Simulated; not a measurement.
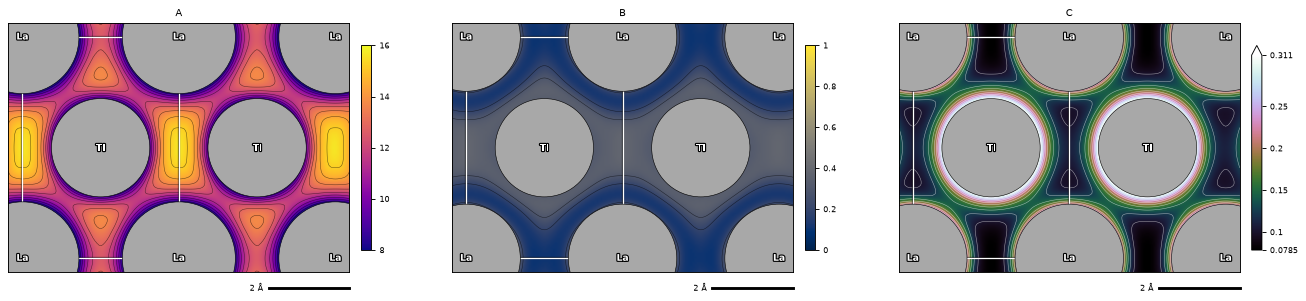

LaTl: 3 fields on the (101) plane of the conventional cell, with unlabelled colour scales. Grey discs cover the atomic cores.

Space group Pm-3m; built by placing these elements on a known structure type; computed pressure about 5 GPa in this cell.

Method: DFT, PAW plane waves, PBE.

> The panels show electron localisation function, electrostatic potential energy of an electron and valence pseudo-density in some order. Assign them.

Panel A: electrostatic potential energy of an electron (low next to the atoms, rising into the space between them). Panel B: electron localisation function. Panel C: valence pseudo-density. From the grid: La–Tl (3.36 Å): the density is about 0.14 e/Å³ at the midpoint; the ELF is about 0.15 at the midpoint (no localised pair shows between them).

Timing: the run behind this (2 atoms in its input) took 5.7 s of wall time on 2 threads of Arm Neoverse V1, with a peak memory of 0.37 GiB. The host was shared, and the program was a development build.
